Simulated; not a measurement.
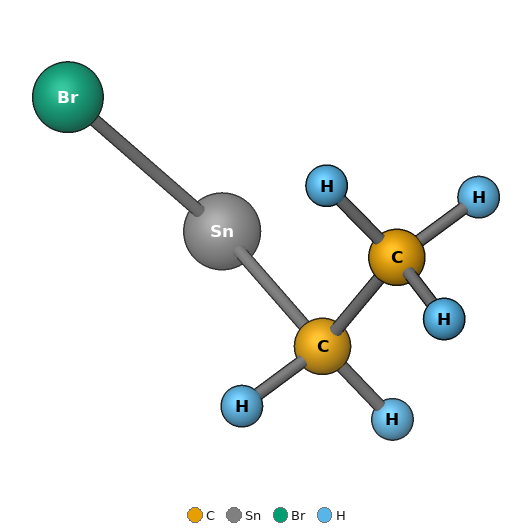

Starting geometry of the run.

Input:

```yaml
crystal:
  periodic: [false, false, false]
  atoms:
    - {symbol: C, position_ang: [-0.336666, 0.919399, 0.155276]}
    - {symbol: C, position_ang: [0.397905, -0.333985, 0.616353]}
    - {symbol: Sn, position_ang: [1.443521, -1.404303, -0.986830]}
    - {symbol: Br, position_ang: [-0.655069, -1.827941, -2.349478]}
    - {symbol: H, position_ang: [-1.086130, 0.681150, -0.602771]}
    - {symbol: H, position_ang: [-0.852000, 1.412019, 0.985645]}
    - {symbol: H, position_ang: [0.344532, 1.658548, -0.277740]}
    - {symbol: H, position_ang: [1.137665, -0.098597, 1.389084]}
    - {symbol: H, position_ang: [-0.305259, -1.052590, 1.053159]}
basis:
  gaussian: {orbitals: def2-SVP}
hamiltonian: {xc: {name: BLYP}, dispersion: d3bjatm}
md: {timestep: 0.5 fs, n_steps: 50, ensemble: nvt_nose_hoover, temperature: 1000, initial_velocities: maxwell_boltzmann, seed: 75}
```

Command:

```sh
dft run in.yaml --threads 4 --pin off --events-out ev --progress --plain --max-ram 10444MiB
```

Result (its end):

```
mean field -78021.82334666 eV, -2867.2491228984 hartree, gradient 2.4e-5 eV, S^2 0.000000; 0 other end points of the search recorded, 0 dependent functions left out
the calculation of the forces begins
reference -78021.82366794 eV, -2867.2491347054 hartree; 37, 37 occupied and 74, 74 virtual orbitals, 1242 factors
1242 factors; their error is unknown
mean field -78021.82334666 eV, -2867.2491228984 hartree, gradient 2.7e-5 eV, S^2 0.000000; 1 other end points of the search recorded, 0 dependent functions left out
the calculation of the forces begins
reference -78021.82366794 eV, -2867.2491347054 hartree; 37, 37 occupied and 74, 74 virtual orbitals, 1242 factors
md step    50: t =    25.00 fs  T =   469.8 K  F+E_penalty+E_count = -78022.32942177 eV  E_kin = 0.425128 eV  conserved = -78021.91774551 eV  (31 SCF iters, 3 dispersion substeps)
Total energy: -78022.32974306 eV, -2867.2677326228 hartree
Atom 0 at    -0.342834     1.045961     0.274300 Å, force    -1.501072     0.636941     1.046852 eV/Å
Atom 1 at     0.302241    -0.303892     0.637976 Å, force     3.224357     2.167921    -1.139797 eV/Å
Atom 2 at     1.446261    -1.411077    -0.999633 Å, force     0.407470     0.270468     0.423237 eV/Å
Atom 3 at    -0.642359    -1.848103    -2.358036 Å, force    -0.593959    -0.138967    -0.441061 eV/Å
Atom 4 at    -1.472986     1.083548    -0.107939 Å, force     1.986438    -0.589854     0.790348 eV/Å
Atom 5 at    -0.275760     1.646495     1.248542 Å, force    -0.389105    -0.046109    -1.093611 eV/Å
Atom 6 at     0.218202     1.577495    -0.487963 Å, force     0.447117     0.592513    -0.467659 eV/Å
Atom 7 at     1.050969    -0.212253     1.485374 Å, force    -0.501018     0.130424    -0.505798 eV/Å
Atom 8 at    -0.398437    -0.965389     0.919729 Å, force    -3.080227    -3.023336     1.387489 eV/Å
Dipole moment:     0.365891     0.097637     0.311188 e Å
```

Self-consistency was reached.

Run time: the run behind this (9 atoms in its input) took 30 s (wall time) on 4 threads of Intel Xeon 6975P-C. The host was shared, and the program was a development build.
